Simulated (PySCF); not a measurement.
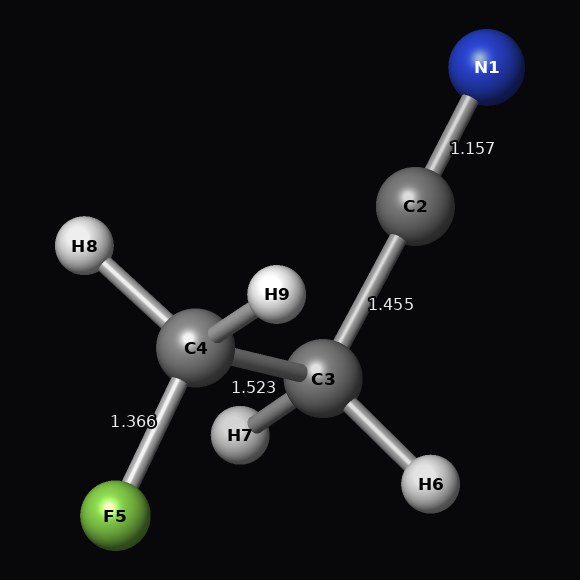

The numbers beside the sticks are distances in Å. Sticks don't show bond order. The computed structure is the end point of a PBE0-D3(BJ)/def2-SVP optimisation. No frequency run is at hand to confirm it as a minimum.

### Which of the marked bonds are single, double, triple or aromatic?

N1–C2 triple; C2–C3 single; C3–C4 single; C4–F5 single.

### Give the structure as SMILES.

N#CCCF

Cost: the PBE0-D3(BJ)/def2-SVP geometry optimisation behind this (9 atoms in its input) took 11 s (wall time) on one thread of Arm Neoverse V2, with a peak memory of 0.38 GiB. The host was shared, so the time is rough.
